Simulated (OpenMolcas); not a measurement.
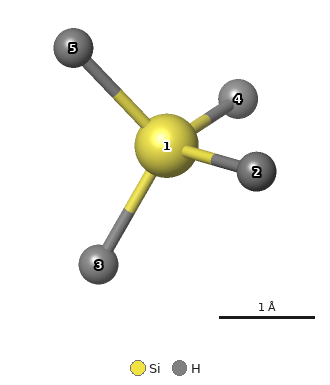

*The input geometry (ball-and-stick view, seen at a tilt; atoms are numbered from 1 in the order of the input).*

Single-point calculation, with input and output: SiH₄

System: SiH₄.
Method: CASSCF/6-31G (OpenMolcas 26.06).

The geometry comes from this level: PBE0-D4/def2-TZVP.

**What the program printed**
```
--- Start Module: gateway ---

                                              &GATEWAY

                       available to each process: 1.9 GB of memory, 1 thread

++    Symmetry information:
      ---------------------

                    Character Table for C1

                             E
                    a        1  x, y, xy, Rz, z, xz, Ry, yz, Rx, I
--

++    Basis set information:
      ----------------------

      Basis set label: SI.6-31G.........

      Electronic valence basis set:
      ------------------
      Associated Effective Charge  14.000000 au
      Associated Actual Charge     14.000000 au
      Nuclear Model: Point charge

      Shell  nPrim  nBasis  Cartesian Spherical Contaminant
         s      16       4        X
         p      10       3        X

      Basis set label: H.6-31G.........

      Electronic valence basis set:
      ------------------
      Associated Effective Charge   1.000000 au
      Associated Actual Charge      1.000000 au
      Nuclear Model: Point charge

      Shell  nPrim  nBasis  Cartesian Spherical Contaminant
         s       4       2        X
--

++    Molecular structure info:
      -------------------------

                    ************************************************
                    **** Cartesian Coordinates / bohr, angstrom ****
                    ************************************************

     Center  Label                x              y              z                     x              y              z
        1      SI1              0.000000       0.000000      -0.000189              0.000000       0.000000      -0.000100
        2      H2               1.828499      -1.300887       1.683557              0.967600      -0.688400       0.890900
        3      H3              -2.515225       0.084849       1.239660             -1.331000       0.044900       0.656000
        4      H4              -0.198610      -1.398964      -2.423763             -0.105100      -0.740300      -1.282600
        5      H5               0.885337       2.615003      -0.499266              0.468500       1.383800      -0.264200

                    ***************************************
                    *    InterNuclear Distances / bohr    *
                    ***************************************

               1 SI1           2 H2            3 H3            4 H4            5 H5
    1 SI1      0.000000
    2 H2       2.805480        0.000000
    3 H3       2.805492        4.580966        0.000000
    4 H4       2.805398        4.581361        4.581384        0.000000
    5 H5       2.805555        4.581317        4.581415        4.581546        0.000000

                    *******************************************
                    *    InterNuclear Distances / angstrom    *
                    *******************************************

               1 SI1           2 H2            3 H3            4 H4            5 H5
    1 SI1      0.000000
    2 H2       1.484596        0.000000
    3 H3       1.484602        2.424143        0.000000
    4 H4       1.484553        2.424352        2.424364        0.000000
    5 H5       1.484636        2.424329        2.424381        2.424450        0.000000

                    **************************************
                    *    Valence Bond Angles / degree    *
                    **************************************
                          Atom centers                 Phi
                      2 H2       1 SI1      3 H3       109.46
                      2 H2       1 SI1      4 H4       109.47
                      2 H2       1 SI1      5 H5       109.47
                      3 H3       1 SI1      4 H4       109.48
                      3 H3       1 SI1      5 H5       109.47
                      4 H4       1 SI1      5 H5       109.48
--

            Nuclear Potential Energy             21.27058826 au

--- Stop Module: gateway /rc=_RC_ALL_IS_WELL_ ---

--- Start Module: seward ---

                                              &SEWARD

                       available to each process: 1.9 GB of memory, 1 thread

               SEWARD will generate:
                  Multipole Moment integrals up to order  2
                  Kinetic Energy integrals
                  Nuclear Attraction integrals (point charge)
                  One-Electron Hamiltonian integrals
                  Velocity integrals
                  Orbital angular momentum around (  0.0000  -0.0000  -0.0002 )
                  Velocity quadrupole around (  0.0000  -0.0000  -0.0002 )
                  RI decomposed two-electron repulsion integrals stored Cholesky style
                   - acCD auxiliary basis
                   - CD Threshold:   1.00E-04

                   Integrals are discarded if absolute value <: 1.00E-14
                   Integral cutoff threshold is set to       <: 1.00E-16

            Nuclear Potential Energy             21.27058826 au

      Basis set specifications :
      Symmetry species         a
      Basis functions           21

--- Stop Module: seward /rc=_RC_ALL_IS_WELL_ ---

--- Start Module: rasscf ---

                                              &RASSCF

                       available to each process: 1.9 GB of memory, 1 thread

      Header of the ONEINT file:
      --------------------------

      OrdInt status: non-squared

      Cartesian coordinates in angstrom:
      -----------------------------------------------------
      No.  Label        X            Y            Z
      -----------------------------------------------------
       1   SI1        0.00000000   0.00000000  -0.00010000
       2   H2         0.96760000  -0.68840000   0.89090000
       3   H3        -1.33100000   0.04490000   0.65600000
       4   H4        -0.10510000  -0.74030000  -1.28260000
       5   H5         0.46850000   1.38380000  -0.26420000
      -----------------------------------------------------
      Nuclear repulsion energy =   21.27058826

++    Wave function specifications:
      -----------------------------

      Number of closed shell electrons          10
      Number of electrons in active shells       8
      Max number of holes in RAS1 space          0
      Max nr of electrons in RAS3 space          0
      Number of inactive orbitals                5
      Number of active orbitals                  8
      Number of secondary orbitals               8
      Spin quantum number                      0.0
      State symmetry                             1
--

++    Orbital specifications:
      -----------------------

      Symmetry species                           1
                                                 a
      Frozen orbitals                            0
      Inactive orbitals                          5
      Active orbitals                            8
      RAS1 orbitals                              0
      RAS2 orbitals                              8
      RAS3 orbitals                              0
      Secondary orbitals                         8
      Deleted orbitals                           0
      Number of basis functions                 21
--

++    CI expansion specifications:
      ----------------------------

      Number of CSFs                          1764
      Number of spin combinations             2485
      Number of determinants                  4900
      Number of root(s) required                 1
      Root chosen for geometry opt.              1
      CI root used                               1

      highest root included in the CI            1
      max. size of the explicit Hamiltonian    200
--

++    Optimization specifications:
      ----------------------------

      RASSCF algorithm: LK RI/DF
      Maximum number of macro iterations       200
      Maximum number of SX iterations          100
      Threshold for RASSCF energy            1.000E-08
      Threshold for max MO rotation          1.000E-01
      Threshold for max BLB element          1.000E-04
      Level shift parameter                  5.000E-01
      Make Quasi-Newton update
--

      The MO-coefficients are taken from the file:
      step1.ScfOrb
      Title: SCF orbitals

      Total molecular charge    0.00

      ************************************************************************************************************************
      *                                            Wave function control section                                             *
      ************************************************************************************************************************

                                         RASSCF iterations: Energy and convergence statistics
                                         ----------------------------------------------------

          iter iter root      energy       change     param      element    value   shift minimum  type update hh:mm:ss
 Nr of preliminary CI iterations:   3
        1   1   11    1  -291.18773462    0.00E+00  -5.49E-01*  13  14 1 -5.02E-03*  0.00   0.00    SX    NO    0:00:00
        2   4    9    1  -291.23220793   -4.45E-02* -1.18E-01*   9  19 1  1.41E-02*  0.00   0.00    SX    NO    0:00:00
        3   3    6    1  -291.23844488   -6.24E-03*  5.20E-02    9  16 1  4.52E-03*  0.00   0.00    SX    NO    0:00:00
        4   3    6    1  -291.23946383   -1.02E-03*  2.52E-02    9  16 1  1.97E-03*  0.00   0.00    SX    NO    0:00:00
        5   3    6    1  -291.23967816   -2.14E-04*  2.18E-02    9  16 1  8.81E-04*  0.00   1.95    LS   YES    0:00:00
        6   4    5    1  -291.23974332   -6.52E-05* -3.52E-03    9  19 1 -1.04E-03*  0.00   1.10    QN   YES    0:00:00
        7   3    5    1  -291.23974879   -5.47E-06* -2.09E-03    9  19 1 -2.85E-04*  0.00   1.60    LS   YES    0:00:00
        8   4    5    1  -291.23974969   -9.00E-07* -1.65E-03    9  19 1  1.56E-04*  0.00   1.02    QN   YES    0:00:00
        9   3    5    1  -291.23975020   -5.09E-07* -9.71E-04    9  19 1  1.42E-04*  0.00   1.59    LS   YES    0:00:00
       10   3    5    1  -291.23975028   -8.45E-08*  4.49E-04    9  19 1  1.34E-04*  0.00   1.05    QN   YES    0:00:00
       11   3    4    1  -291.23975035   -6.95E-08*  2.51E-04    9  19 1  4.91E-05   0.00   1.56    LS   YES    0:00:00
       12   3    4    1  -291.23975036   -1.07E-08* -4.90E-05    6  14 1  2.46E-05   0.00   1.12    QN   YES    0:00:00
       13   1    3    1  -291.23975036   -6.82E-10  -5.69E-06    6  14 1  3.03E-06   0.00   1.12    QN   YES    0:00:00
      Convergence after 13 iterations
       14   1    3    1  -291.23975036   -5.18E-11  -5.69E-06    4  10 1 -1.19E-07   0.00   1.12    QN   YES    0:00:00

      ************************************************************************************************************************
                                                      Wave function printout:
                       occupation of active orbitals, and spin coupling of open shells (u,d: Spin up or down)
      ************************************************************************************************************************

      Note: transformation to natural orbitals
      has been made, which may change the order of the CSFs.

      printout of CI-coefficients larger than  0.05 for root  1
      energy=    -291.239750
      conf/sym  11111111     Coeff  Weight
             1  22220000   0.97525 0.95110
            18  22202000  -0.05522 0.00305
            54  u22du00d   0.05035 0.00253
            60  22020200  -0.05874 0.00345
            93  20220020  -0.07101 0.00504
           106  ud2200ud  -0.05575 0.00311

      Natural orbitals and occupation numbers for root  1
      sym 1:   1.985053   1.971756   1.971753   1.971753   0.023007   0.023005   0.023001   0.030672

      ************************************************************************************************************************
      *                                                    Final results                                                     *
      ************************************************************************************************************************

++    Final optimization conditions:
      ------------------------------

      Average CI energy                            -291.23975036
      RASSCF energy for state  1                   -291.23975036
      Super-CI energy                                -0.00000000
      RASSCF energy change                            0.00000000
      Max change in MO coefficients               2.196E-05
      Max non-diagonal density matrix element    -5.686E-06
      Maximum BLB matrix element                 -1.193E-07
      (orbital pair   4,  10 in symmetry   1)
      Norm of electronic gradient            3.347E-07
--

      Final state energy(ies):
      ------------------------

::    RASSCF root number  1 Total energy:   -291.23975036
      Von Neumann Entropy (Root   1) =  0.38615

      Mulliken population analysis for root number:  1
      -----------------------------------------------

++    Molecular charges:
      ------------------

      Mulliken charges per centre
      ---------------------------

                SI1     H2      H3      H4      H5
      Total   13.3901  1.1525  1.1525  1.1525  1.1525

      N-E      0.6099 -0.1525 -0.1525 -0.1525 -0.1525

      Total electronic charge=   18.000000

      Total            charge=   -0.000000
--

      Expectation values of various properties for root number:  1
      -----------------------------------------------------------

++    Molecular properties:
      ---------------------

      Charge (e):
                      =   -0.0000
      Dipole Moment (debye):
      Origin of the operator (angstrom)=    0.0000   -0.0000   -0.0001
                   X= -6.2675E-06               Y= -3.7814E-05               Z= -5.4247E-04           Total=  5.4383E-04
      Quadrupole Moment (debye*angstrom):
      Origin of the operator (angstrom)=    0.0000   -0.0000   -0.0001
                  XX= -1.6959E+01              XY= -7.3889E-06              XZ=  2.0861E-05              YY= -1.6959E+01
                  YZ=  1.1875E-04              ZZ= -1.6959E+01
      In traceless form (debye*angstrom)
                  XX= -8.6030E-05              XY= -1.1083E-05              XZ=  3.1291E-05              YY= -1.0034E-05
                  YZ=  1.7812E-04              ZZ=  9.6064E-05
--

      Average orbitals are written to the RASORB file
      Natural orbitals for root   1 are written to the RASORB.1 file
      Spin density orbitals for root   1 are written to the SPDORB.1 file

--- Stop Module: rasscf /rc=_RC_ALL_IS_WELL_ ---
--- Module rasscf spent 1 second ---

.##################.
.# Happy landing! #.
.##################.

    Timing: Wall=2.02 User=1.66 System=0.35
```

The run was set up as follows.

**Input file**
```
* H4Si CASSCF
>>> EXPORT MOLCAS_PRINT=2
&GATEWAY
Coord
5
angstrom
Si       0.000000       0.000000      -0.000100
H        0.967600      -0.688400       0.890900
H       -1.331000       0.044900       0.656000
H       -0.105100      -0.740300      -1.282600
H        0.468500       1.383800      -0.264200
Basis=6-31G
Group=NoSym
RICD
&SEWARD
&RASSCF
FileOrb=$CurrDir/step1.ScfOrb
Spin=1
Nactel=8 0 0
Inactive=5
Ras2=8
OrbListing=Nothing
OrbAppear=Compact
```

Run as:
```bash
export MOLCAS_MEM=1860
pymolcas step2.input > step2.log
```

**Key numbers**

```tsv
quantity	value
outcome	converged
total energy	−291.239750 hartree
CASSCF energy	−291.239750 hartree
basis functions	21
hardware	1 thread of Arm Neoverse V1, 24 GiB of memory available, shared host
wall time	2.3 s
peak memory	0.082 GiB
```

Also noted for this run: an active orbital turned away from the chosen space.
